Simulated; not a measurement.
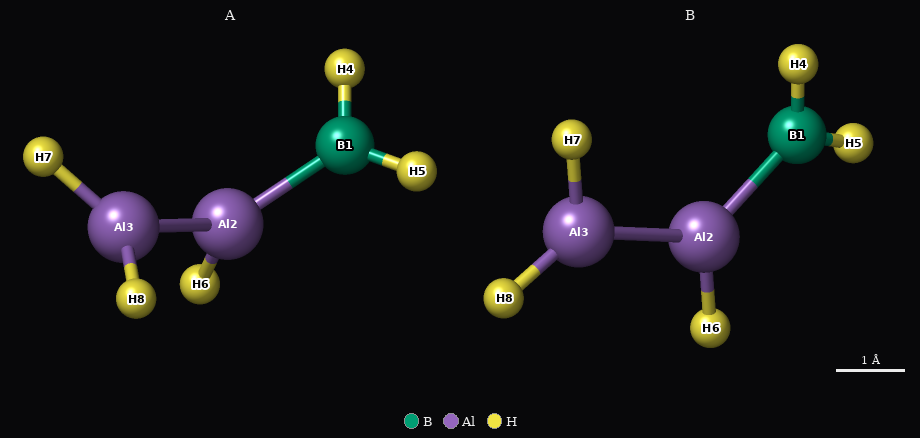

Two geometries of Al₂BH₅, drawn at one scale. One is the start of a relaxation, the other its converged end. The picture is a ball-and-stick view, seen from a free direction.

Level of theory: UKS r2SCAN-D4/def2-mTZVP. (collinear spin; force threshold 0.02 eV/Å; at most 50 steps)

Which one is relaxed?

Answer. Structure A is the relaxed one. The run was meant to prepare an end point of a later path (hydrogen shift) calculation, from a guessed geometry; whether the relaxed structure still is that end point isn't judged here. The energy falls by 11.8 kcal/mol in 20 accepted moves (23 points after the start). The largest force component goes from 0.57 to 0.0074 eV/Å. The line search rejected the trial steps at points 11, 19, 22 of the run, counted from 0. H8 moves most after the best rigid fit: 1.55 Å. By element the largest moves are H 1.55 Å, Al 0.39 Å, B 0.24 Å. Among the contacts that change: Al2–Al3 2.566 → 2.588 Å, B1–H4 1.181 → 1.200 Å, Al3–H8 1.581 → 1.599 Å, Al2–H6 1.591 → 1.605 Å. Bond angles that change, for instance: Al2–Al3–H8 136.0° → 122.1°, Al2–Al3–H7 114.7° → 121.9°, H7–Al3–H8 109.3° → 116.0°. Among other motions, groups turn about B1–Al2 by about 90°, Al2–Al3 by about 90°. Cost: 77 s on 2 threads of Arm Neoverse V2 (shared host), peak memory 0.21 GiB.
